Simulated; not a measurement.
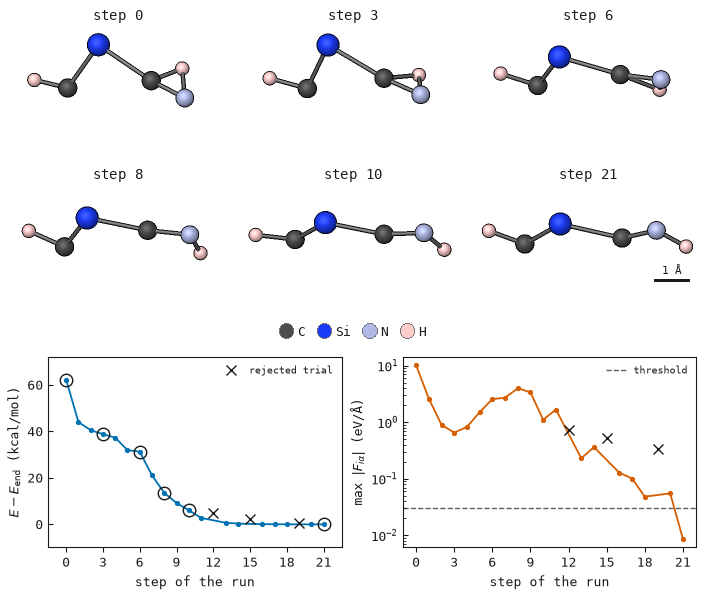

Frames of a relaxation of C2H2NSi (charge −1), marked on the history of the run. The picture is a ball-and-stick view, seen at a tilt.



Level of theory: RKS PBE-D4/def2-SVPD. Set-up: force threshold 0.03 eV/Å; at most 250 steps.

### Describe the path.

Over 18 accepted moves (21 points after the start) the energy falls by 62.2 kcal/mol. The largest force component goes from 10 to 0.0087 eV/Å. The line search rejected the trial steps at points 12, 15, 19 of the run, counted from 0. The largest move after the best rigid fit is that of an H atom, 1.24 Å. Largest moves by element: H 1.24 Å, N 0.78 Å, Si 0.64 Å, C 0.57 Å. Near-neighbour distances that change, for instance: C–H 1.060 → 1.925 Å, H–N 1.173 → 1.039 Å, C–N 1.161 → 1.265 Å, C–Si 1.928 → 1.855 Å. Bonds break: C–H (1.06 → 1.92 Å). Among the angles between lasting bonds that change: C–N–H 54.0° → 113.0°, Si–C–N 172.7° → 141.1°, C–Si–C 98.1° → 124.0°. Cost: 22 s on 2 threads of Intel Xeon 6975P-C, on a shared host. From step 0 to 3: an H atom moves most (0.31 Å), energy −23.4 kcal/mol. From step 3 to 6: N and H atoms move most (0.45 Å), energy −7.54 kcal/mol. From step 6 to 8: an H atom moves most (0.39 Å), energy −17.7 kcal/mol. From step 8 to 10: an H atom moves most (0.29 Å), energy −7.46 kcal/mol. From step 10 to 21: an H atom moves most (0.37 Å), energy −6.10 kcal/mol.
